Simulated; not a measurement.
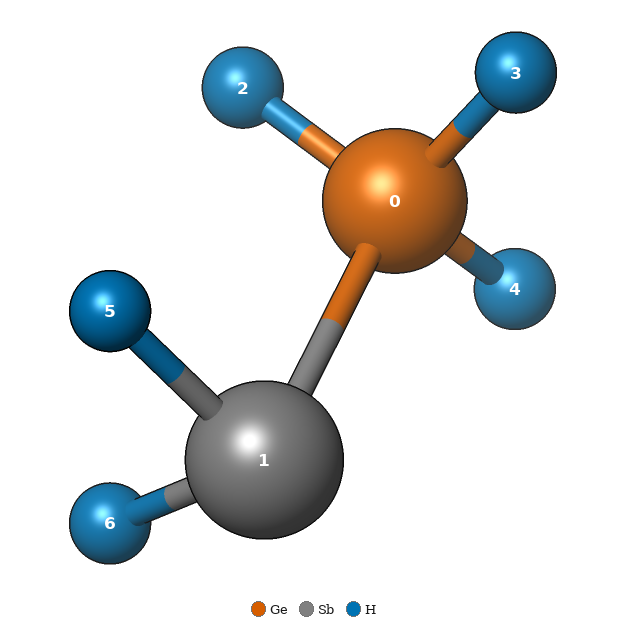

The picture shows the input geometry. Atoms are numbered from 0, in the order of the input.

Input file:

```yaml
crystal:
  periodic: [false, false, false]
  atoms:
    - {symbol: Ge, position_ang: [-0.516629, -0.612759, -0.545439]}
    - {symbol: Sb, position_ang: [0.721114, 1.568760, 0.213320]}
    - {symbol: H, position_ang: [-0.380149, -1.752489, 0.475851]}
    - {symbol: H, position_ang: [-2.008345, -0.294784, -0.744829]}
    - {symbol: H, position_ang: [0.066642, -1.073987, -1.891943]}
    - {symbol: H, position_ang: [0.074561, 1.427613, 1.788498]}
    - {symbol: H, position_ang: [2.104007, 0.669648, 0.658642]}
basis:
  gaussian: {orbitals: def2-SVP}
hamiltonian: {xc: {name: revPBE}, dispersion: d3bjatm}
md: {timestep: 1 fs, n_steps: 20, ensemble: nvt_nose_hoover, temperature: 700, initial_velocities: maxwell_boltzmann, seed: 506}
```

Command:

```sh
dft run in.yaml --threads 2 --pin off --events-out ev --progress --plain --max-ram 4352MiB
```

Output (its end):

```
mean field -63126.62812616 eV, -2319.8607948710 hartree, gradient 1.9e-5 eV, S^2 0.000000; 0 other end points of the search recorded, 0 dependent functions left out
the calculation of the forces begins
reference -63126.62816965 eV, -2319.8607964693 hartree; 30, 30 occupied and 53, 53 virtual orbitals, 957 factors
md step    19: t =    19.00 fs  T =   540.0 K  F+E_penalty+E_count = -63126.94313766 eV  E_kin = 0.348988 eV  conserved = -63126.59668066 eV  (25 SCF iters, 3 dispersion substeps)
these checks for a lower state are left out or cut short: starts, cluster_reference, orbital_swaps, neighbouring_geometries, increment
957 factors; their error is unknown
mean field -63126.61910033 eV, -2319.8604631777 hartree, gradient 2.0e-5 eV, S^2 0.000000; 0 other end points of the search recorded, 0 dependent functions left out
the calculation of the forces begins
reference -63126.61914386 eV, -2319.8604647776 hartree; 30, 30 occupied and 53, 53 virtual orbitals, 957 factors
957 factors; their error is unknown
mean field -63126.61910033 eV, -2319.8604631777 hartree, gradient 2.0e-5 eV, S^2 0.000000; 1 other end points of the search recorded, 0 dependent functions left out
the calculation of the forces begins
reference -63126.61914386 eV, -2319.8604647776 hartree; 30, 30 occupied and 53, 53 virtual orbitals, 957 factors
md step    20: t =    20.00 fs  T =   525.4 K  F+E_penalty+E_count = -63126.93313380 eV  E_kin = 0.339593 eV  conserved = -63126.59642858 eV  (25 SCF iters, 3 dispersion substeps)
Total energy: -63126.93317734 eV, -2319.8720052950 hartree
Atom 0 at    -0.542240    -0.654923    -0.565132 Å, force     0.024197     0.323270    -0.726061 eV/Å
Atom 1 at     0.733917     1.601195     0.227575 Å, force    -0.024877    -0.775141     0.157061 eV/Å
Atom 2 at    -0.632318    -1.452600     0.713682 Å, force    -0.108092    -0.516447     0.607363 eV/Å
Atom 3 at    -2.003085    -0.409308    -1.084292 Å, force     0.229443     0.001813     0.002005 eV/Å
Atom 4 at     0.256593    -1.533156    -1.612629 Å, force    -0.196359     0.372066     0.199608 eV/Å
Atom 5 at     0.400966     0.950080     1.843676 Å, force     0.142828     0.308549    -0.326891 eV/Å
Atom 6 at     2.133380     0.541035     0.122846 Å, force    -0.067139     0.285889     0.086914 eV/Å
Dipole moment:     0.010290     0.117620    -0.019935 e Å
```

The calculation finished and met its thresholds.

Run time: the calculation behind this (7 atoms in its input) took 22 s of wall time on 2 threads of Arm Neoverse V2. The host was shared, and the program was a development build.
